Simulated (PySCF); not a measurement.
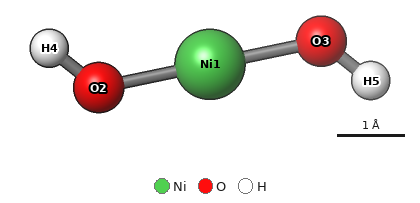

The structure (ball-and-stick view, seen on its broad side; atoms are numbered from 1 in the order of the input). Sticks mark near contacts.

**Run report: NiH2O2, single-point calculation**

System: NiH2O2.
Method: RKS-based PBE0, Ni def2-TZVP, O def2-TZVP, H def2-TZVP; non-relativistic Hamiltonian; density fitting (PySCF 2.14.0).

**Input**
```python
from pyscf import gto, scf, dft
mol = gto.M(atom='''
Ni     0.000000     0.000000     0.000000
O      0.000000     0.000000     1.730000
O      0.000000     0.000000    -1.730000
H     -0.735400     0.000000     2.347100
H      0.735400     0.000000    -2.347100''',
    basis={'Ni': 'def2-TZVP', 'O': 'def2-TZVP', 'H': 'def2-TZVP'},
    charge=0, spin=0)
mf = dft.RKS(mol, xc='PBE0')
mf.grids.atom_grid = (50, 194)
aux = {'Ni': 'def2-universal-JKFIT', 'O': 'def2-universal-JKFIT', 'H': 'def2-universal-JKFIT'}
mf = mf.density_fit(auxbasis=aux)
mf.conv_tol = 1e-08
mf.diis_space = 10
mf.max_cycle = 60
mf.init_guess = 'minao'
mf.verbose = 4
mf.kernel()
```

The script is an equivalent of the set-up of the self-consistent field. The run itself was carried out by a driver, which started from the orbitals of the step before it where there was one and computed the further properties.

Hardware: 4 threads of Intel Xeon (Granite Rapids), 16 GiB of memory available, shared host.

Run as:
```bash
OMP_NUM_THREADS=4 python axn.py task.json out
```

**Log**
```
init E= -1658.80459930898
  HOMO = 0.197676939036001  LUMO = 0.20045194241054  gap/eV = 0.07551
cycle= 1 E= -1634.87361586966  delta_E= 23.9  |g|= 9.44  |ddm|= 18.4
  HOMO = -1.7798466541305  LUMO = -1.7719252393785  gap/eV = 0.21555
cycle= 2 E= -1566.33398945241  delta_E= 68.5  |g|= 21.4  |ddm|= 24.7
  HOMO = -0.935546429920421  LUMO = -0.863089781082765  gap/eV = 1.97165
cycle= 3 E= -1632.43855444697  delta_E= -66.1  |g|= 14.9  |ddm|= 12.6
  HOMO = -0.819246990590999  LUMO = -0.716357543196864  gap/eV = 2.79976
cycle= 4 E= -1641.7871264733  delta_E= -9.35  |g|= 12.3  |ddm|= 3.44
  HOMO = -0.700352776597212  LUMO = -0.648109587426056  gap/eV = 1.42161
cycle= 5 E= -1651.95989701454  delta_E= -10.2  |g|= 8.57  |ddm|=  8.3
  HOMO = -0.514887234923572  LUMO = -0.42315798281561  gap/eV = 2.49608
cycle= 6 E= -1652.44190350232  delta_E= -0.482  |g|= 7.59  |ddm|= 1.37
  HOMO = -0.657713985187365  LUMO = -0.612610516304635  gap/eV = 1.22733
cycle= 7 E= -1657.17472609531  delta_E= -4.73  |g|= 4.62  |ddm|= 5.72
  HOMO = -0.220272836158557  LUMO = -0.200332969979698  gap/eV = 0.54259
cycle= 8 E= -1659.44487355598  delta_E= -2.27  |g|= 1.05  |ddm|= 2.03
  HOMO = -0.19986193117244  LUMO = -0.0906376506537896  gap/eV = 2.97214
cycle= 9 E= -1659.53631423307  delta_E= -0.0914  |g|= 0.838  |ddm|= 0.488
  HOMO = -0.239517493929219  LUMO = -0.13412908588765  gap/eV = 2.86776
cycle= 10 E= -1659.57730497125  delta_E= -0.041  |g|= 0.576  |ddm|= 0.213
  HOMO = -0.258807370724158  LUMO = -0.144514594670284  gap/eV = 3.11006
cycle= 11 E= -1659.61097677886  delta_E= -0.0337  |g|= 0.211  |ddm|= 0.143
  HOMO = -0.275412516404342  LUMO = -0.159106044949525  gap/eV = 3.16486
cycle= 12 E= -1659.61697717636  delta_E= -0.006  |g|= 0.0499  |ddm|= 0.121
  HOMO = -0.271995520407817  LUMO = -0.156250303493763  gap/eV = 3.14959
cycle= 13 E= -1659.61723983404  delta_E= -0.000263  |g|= 0.022  |ddm|= 0.0241
  HOMO = -0.27112119143279  LUMO = -0.155526453845901  gap/eV = 3.14549
cycle= 14 E= -1659.61729268146  delta_E= -5.28e-05  |g|= 0.00545  |ddm|= 0.00709
  HOMO = -0.270863388806035  LUMO = -0.155315454728942  gap/eV = 3.14422
cycle= 15 E= -1659.61729629962  delta_E= -3.62e-06  |g|= 0.000782  |ddm|= 0.00219
  HOMO = -0.270815176311246  LUMO = -0.155274497522278  gap/eV = 3.14402
cycle= 16 E= -1659.61729645199  delta_E= -1.52e-07  |g|= 0.000215  |ddm|= 0.000795
  HOMO = -0.270833896660666  LUMO = -0.155284524955206  gap/eV = 3.14426
cycle= 17 E= -1659.6172965348  delta_E= -8.28e-08  |g|= 0.000141  |ddm|= 0.00138
  HOMO = -0.270831166274469  LUMO = -0.155282857815173  gap/eV = 3.14423
cycle= 18 E= -1659.6172965392  delta_E= -4.4e-09  |g|= 2.06e-05  |ddm|= 0.000262
  HOMO = -0.27082631750002  LUMO = -0.155277685467773  gap/eV = 3.14424
```

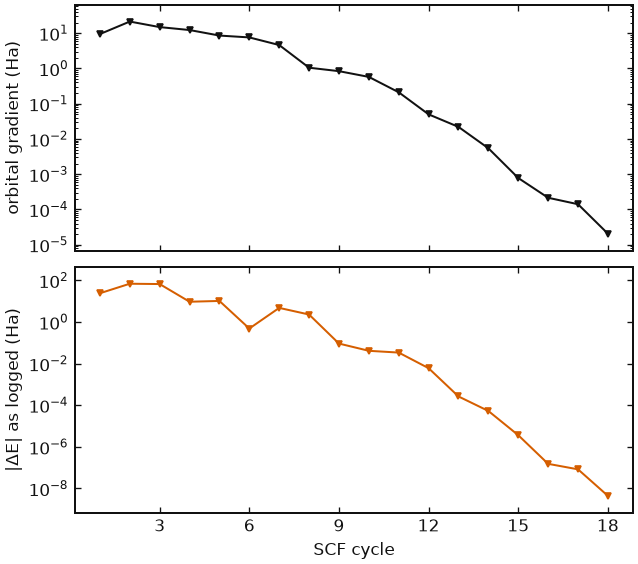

Convergence of the self-consistent field: orbital gradient and size of the energy change against the SCF cycle. The residual comes down, with one marked jump up, by a factor of about 2.5, at step 2.

```
Extra cycle  E= -1659.61729653838  delta_E= 8.23e-10  |g|= 8.92e-05  |ddm|= 3.86e-05
converged SCF energy = -1659.61729653838
```

**Summary**

```csv
quantity,value
outcome,converged
SCF energy,−1659.617297 hartree
wall time,11 s (CPU time 48 s)
peak memory,0.62 GiB
```

**Remarks**

The run takes a singlet; with an open-shell metal another spin state may lie lower.
